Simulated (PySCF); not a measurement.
**PH3Se: single-point calculation**

The run: single-point calculation of PH3Se, SMILES P[SeH]. Method and program: MP2/pc-0, RHF, COSMO solvent acetonitrile (PySCF 2.14.0).

The geometry was optimised with PBE50/LANL2DZ.

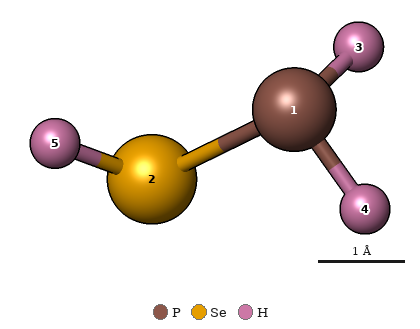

Figure 1. The structure (ball-and-stick view, seen at a tilt; atoms are numbered from 1 in the order of the input). Bond lengths as drawn: H–P 1.43 Å, H–Se 1.48 Å and P–Se 2.40 Å.

## Input file (input.py)
```python
from pyscf import gto, mp, solvent

system = gto.M(
    atom='geometry.xyz',
    max_memory=1860,
    basis='pc-0',
    spin=0,
    charge=0,
    verbose=3,
)

mf = system.RHF()
mf = mf.PCM()
mf.with_solvent.method = 'COSMO'
mf.with_solvent.eps = 35.688
mf.kernel()

pt = mp.MP2(mf, frozen=14).run()
e_tot = pt.e_tot
print('Final energy', e_tot)
mf.analyze()
```

## File geometry.xyz
```
5

P     -0.799049    -0.341572     0.277809
Se     1.237218     0.708475    -0.420374
H     -0.191540    -1.428765     0.983679
H     -1.028103    -1.068766    -0.933643
H      0.830940     2.056619     0.051195
```

Run on 1 thread of Intel Xeon @ 2.50GHz (Skylake/Cascade Lake), 189 GiB of memory available, shared host.

Command:
```bash
OMP_NUM_THREADS=1 python input.py
```

## Output
```
WARN: PCM is an experimental feature. It is still in testing.
Features and APIs may be changed in the future.

converged SCF energy = -2740.30494347924
E(RMP2) = -2740.39022333889  E_corr = -0.0852798596482939
E(SCS-RMP2) = -2740.39932804694  E_corr = -0.094384567699948
Final energy -2740.3902233388917
**** MO energy ****
MO #1   energy= -460.694368652231  occ= 2
MO #2   energy= -79.9161820449992  occ= 2
MO #3   energy= -60.3674674455665  occ= 2
MO #4   energy= -54.2373810698748  occ= 2
MO #5   energy= -54.2368689544862  occ= 2
MO #6   energy= -54.2355943516099  occ= 2
MO #7   energy= -8.88018051806716  occ= 2
MO #8   energy= -7.50754624168791  occ= 2
MO #9   energy= -6.65056931009579  occ= 2
MO #10  energy= -6.64722516890286  occ= 2
MO #11  energy= -6.63869123731223  occ= 2
MO #12  energy= -5.39991580561102  occ= 2
MO #13  energy= -5.39948184813588  occ= 2
MO #14  energy= -5.39754033136072  occ= 2
MO #15  energy= -2.62713052771542  occ= 2
MO #16  energy= -2.62664202086969  occ= 2
MO #17  energy= -2.61583190827911  occ= 2
MO #18  energy= -2.61222385226569  occ= 2
MO #19  energy= -2.60987795747057  occ= 2
MO #20  energy= -0.926775227405381 occ= 2
MO #21  energy= -0.806221336869742 occ= 2
MO #22  energy= -0.51974926712473  occ= 2
MO #23  energy= -0.475288270711391 occ= 2
MO #24  energy= -0.437214564303288 occ= 2
MO #25  energy= -0.347998957831548 occ= 2
MO #26  energy= -0.31300046115335  occ= 2
MO #27  energy= 0.124794621683736  occ= 0
MO #28  energy= 0.188137967364042  occ= 0
MO #29  energy= 0.200571241310152  occ= 0
MO #30  energy= 0.218156539284497  occ= 0
MO #31  energy= 0.745631625062122  occ= 0
MO #32  energy= 0.774342993953149  occ= 0
MO #33  energy= 0.829119071842409  occ= 0
MO #34  energy= 0.936112604817485  occ= 0
MO #35  energy= 0.996908327209195  occ= 0
MO #36  energy= 1.03239366104278   occ= 0
MO #37  energy= 7.16815454046377   occ= 0
MO #38  energy= 7.21316780883767   occ= 0
MO #39  energy= 7.24419404776713   occ= 0
MO #40  energy= 61.5002341179281   occ= 0
MO #41  energy= 1050.96663586969   occ= 0
 ** Mulliken atomic charges  **
charge of    0P =     -0.10203
charge of    1Se =      0.04968
charge of    2H =      0.02907
charge of    3H =      0.02957
charge of    4H =     -0.00629
Dipole moment(X, Y, Z, Debye):  0.55432, -0.42555, -0.30165
```

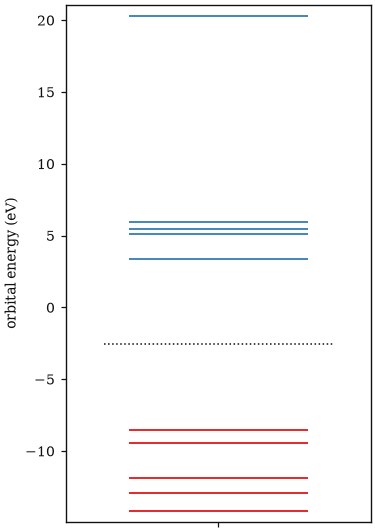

Figure 2. Orbital energies near the frontier (SCF reference); the dotted line parts filled from empty levels, and levels within 0.02 eV of each other stand side by side. Highest filled −8.52 eV, lowest empty 3.40 eV, 11.92 eV apart.

## Key numbers

| quantity | value |
| --- | --- |
| outcome | converged |
| total energy | −2740.390223 hartree |
| SCF energy | −2740.304943 hartree |
| correlation energy | −0.085280 hartree |
| solvation energy | −0.004515 hartree |
| basis functions | 41 |
| HOMO of the SCF reference | −8.52 eV |
| LUMO of the SCF reference | 3.40 eV |
| wall time | 10 s |
| peak memory | 0.2 GiB |
